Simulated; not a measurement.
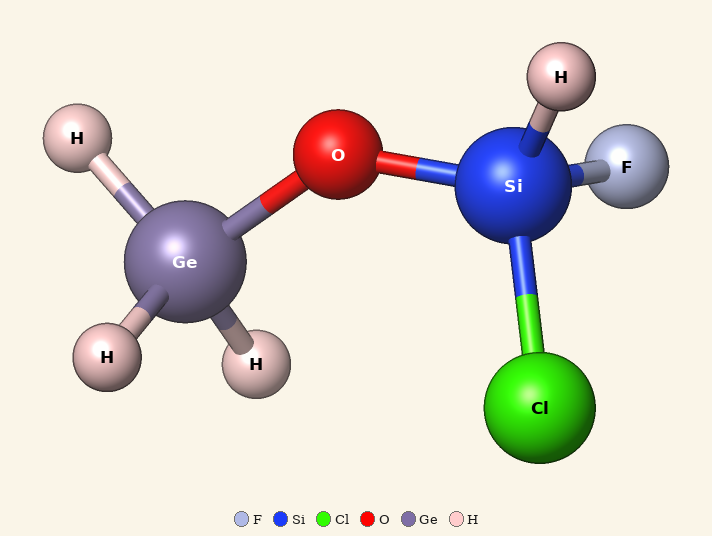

The structure as it stands in the input.

Input:

```yaml
crystal:
  periodic: [false, false, false]
  atoms:
    - {symbol: F, position_ang: [-0.256834, 1.652168, 1.843735]}
    - {symbol: Si, position_ang: [0.490588, 1.385061, 0.469036]}
    - {symbol: Cl, position_ang: [-0.680304, 2.208219, -0.992186]}
    - {symbol: O, position_ang: [0.679727, -0.184966, 0.224245]}
    - {symbol: Ge, position_ang: [-0.309987, -1.538762, -0.404731]}
    - {symbol: H, position_ang: [1.789539, 2.066874, 0.510223]}
    - {symbol: H, position_ang: [0.342125, -2.795282, 0.177591]}
    - {symbol: H, position_ang: [-1.749589, -1.348280, 0.088922]}
    - {symbol: H, position_ang: [-0.216766, -1.491431, -1.933935]}
basis:
  gaussian: {orbitals: "6-31G*"}
hamiltonian: {xc: {name: revPBE}}
md: {timestep: 1 fs, n_steps: 50, ensemble: nve, temperature: 300, initial_velocities: maxwell_boltzmann, seed: 383}
```

It was started with:

```sh
dft run in.yaml --threads 4 --pin off --events-out ev --progress --plain --max-ram 10444MiB
```

Result (its end):

```
mean field -81733.01733519 eV, -3003.6329864394 hartree, gradient 1.5e-5 eV, S^2 0.000000; 1 other end points of the search recorded, 0 dependent functions left out
the calculation of the forces begins
reference -81733.01739094 eV, -3003.6329884882 hartree; 42, 42 occupied and 69, 69 virtual orbitals, 1235 factors
md step    50: t =    50.00 fs  T =   152.7 K  F+E_penalty+E_count = -81733.01733519 eV  E_kin = 0.138197 eV  conserved = -81732.87913841 eV  (28 SCF iters)
Total energy: -81733.01739094 eV, -3003.6329884882 hartree
Atom 0 at    -0.274065     1.789415     1.889396 Å, force     0.402128    -0.597302    -0.673499 eV/Å
Atom 1 at     0.530949     1.352780     0.513331 Å, force    -0.571809     0.747390     0.204774 eV/Å
Atom 2 at    -0.727707     2.195437    -1.021323 Å, force     0.743819    -0.385501     0.583738 eV/Å
Atom 3 at     0.751904    -0.262050     0.261252 Å, force     0.418738     1.200189     0.475376 eV/Å
Atom 4 at    -0.314140    -1.542114    -0.427248 Å, force    -0.186207    -0.286934    -0.336707 eV/Å
Atom 5 at     1.879964     2.020540     0.651853 Å, force    -0.401202    -0.192632    -0.319308 eV/Å
Atom 6 at     0.477197    -2.789260     0.067911 Å, force    -0.392323    -0.037331    -0.134488 eV/Å
Atom 7 at    -1.739804    -1.232160     0.039966 Å, force    -0.336401    -0.286310     0.472254 eV/Å
Atom 8 at    -0.431083    -1.340044    -1.951902 Å, force     0.323257    -0.161569    -0.272139 eV/Å
Dipole moment:     0.100830    -0.548959    -0.087568 e Å
```

The run converged.

Cost: a run of the calculation behind this (9 atoms in its input) took 56 s of wall time on 4 threads of Arm Neoverse V2. The host was shared with other jobs. The program was a development build.
